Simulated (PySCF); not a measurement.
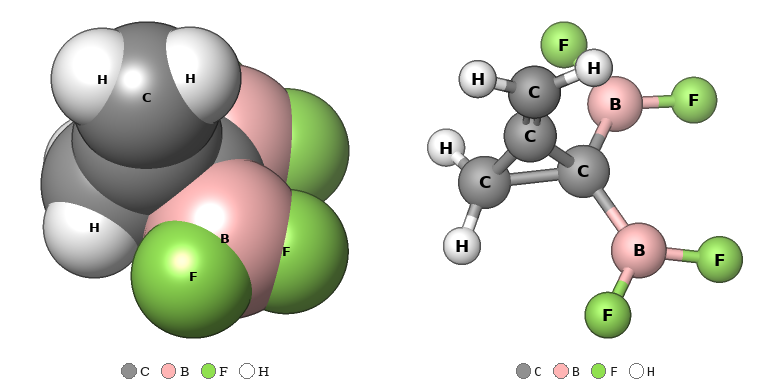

Two views of one molecule.

Computed geometry: GFN2-xTB optimisation. No frequency run is at hand to confirm it as a minimum.

What does the picture show?

The molecule is C₄H₄B₂F₄. Its SMILES string is `C=C1CC1(B(F)F)B(F)F`. Independent rings (smallest set): 1 of 3 members. Among its groups: alkene. The point group is Cs. Coordination, clear cases only: 1 C trigonal planar; 2 B trigonal planar.

More results for the same structure follow; atom numbers are the same in all pictures, views and colours differ.

### Geometry

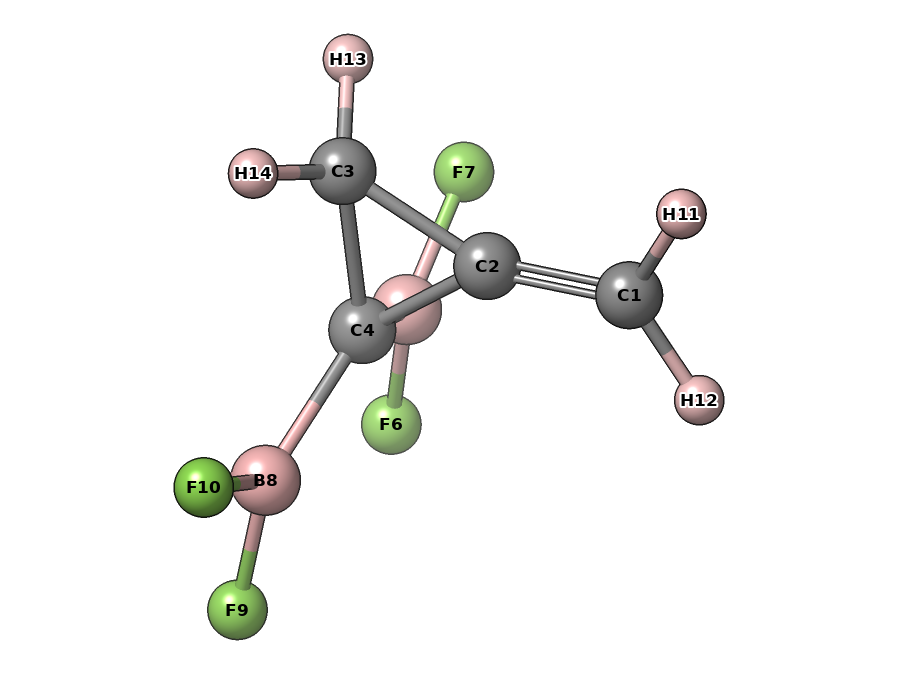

B5 lies behind C4. The molecule seen a little off the C4–B5 bond, C4 in front. Atoms fade into the background with distance from the viewer. No frequency run is at hand to confirm it as a minimum.

**What is the torsion angle C3–C4–B5–F6? The sign is positive where the front bond must turn clockwise to cover the back bond.**

−164°, antiperiplanar (anti).

### Excitation

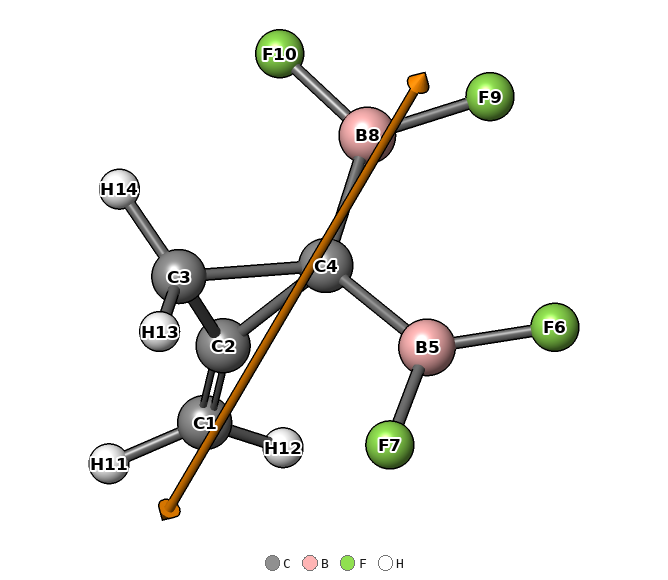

The double arrow shows the direction of the transition dipole to excited singlet state 5 (its length means nothing). No frequency run is at hand to confirm it as a minimum. Level of theory: TDDFT PBE0/def2-SVPD, vertical, gas phase, core orbitals frozen in the response (PySCF 2.14.0).

**Where does the transition lie, and how strong is it?**

7.48 eV (166 nm), oscillator strength 0.27, mainly HOMO → LUMO+3 (weight 0.50); transition dipole 3.06 D.

### NMR shielding

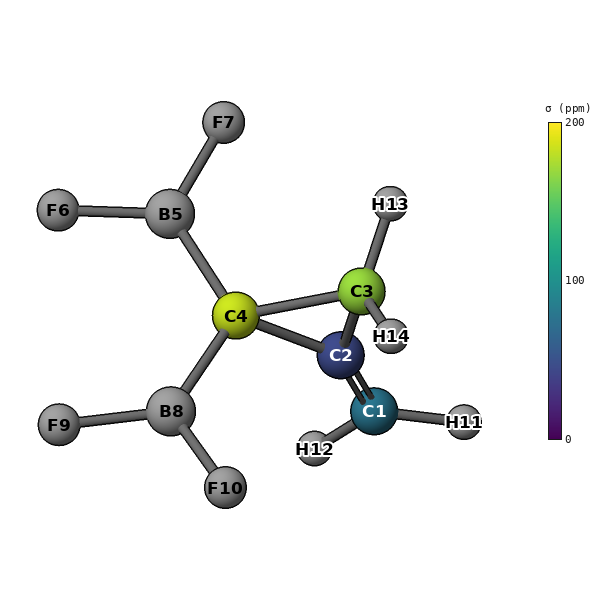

Atoms are coloured by their isotropic NMR shieldings (C only, the others grey). No frequency run is at hand to confirm it as a minimum. Method: GIAO PBE0/pcSseg-1 NMR shielding, non-relativistic, gas phase (PySCF 2.14.0).

List the isotropic NMR shieldings of the C atoms.

```csv
atom,σ (ppm)
C1,77.4
C2,45.2
C3,169.1
C4,183.2
```

### Ring current

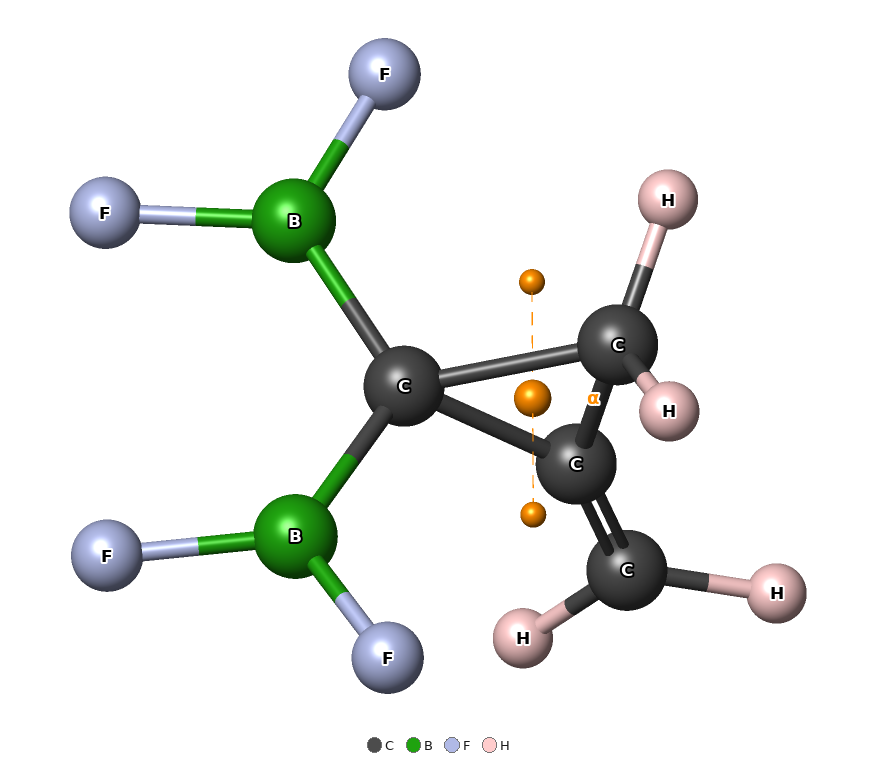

The small points mark where nucleus-independent chemical shifts (NICS) were computed: at the centre of each lettered ring and 1 Å above and below it. No frequency run is at hand to confirm it as a minimum. Level of theory: GIAO PBE0/pcSseg-1 NMR shielding, non-relativistic, gas phase (PySCF 2.14.0).

Give NICS(0), NICS(1) and the out-of-plane component NICS(1)zz for each ring (means of the two sides).

| ring | members | NICS(0) | NICS(1) | NICS(1)zz |
| --- | --- | --- | --- | --- |
| α | C3 | −34.7 | −7.8 | −22.9 |

Values in ppm.

The geometry is semi-empirical. Around B such bond lengths and angles can be off by a tenth of an ångström or more and by several degrees, and values that hang on the shape move with them.

Wall times with 14 atoms in the input: PBE0/pcSseg-1 NMR shielding, 36 s; TDDFT PBE0/def2-SVPD, 57 s. They ran on one thread of Arm Neoverse V1. This isn't a like-for-like benchmark. The hosts were shared with other jobs.
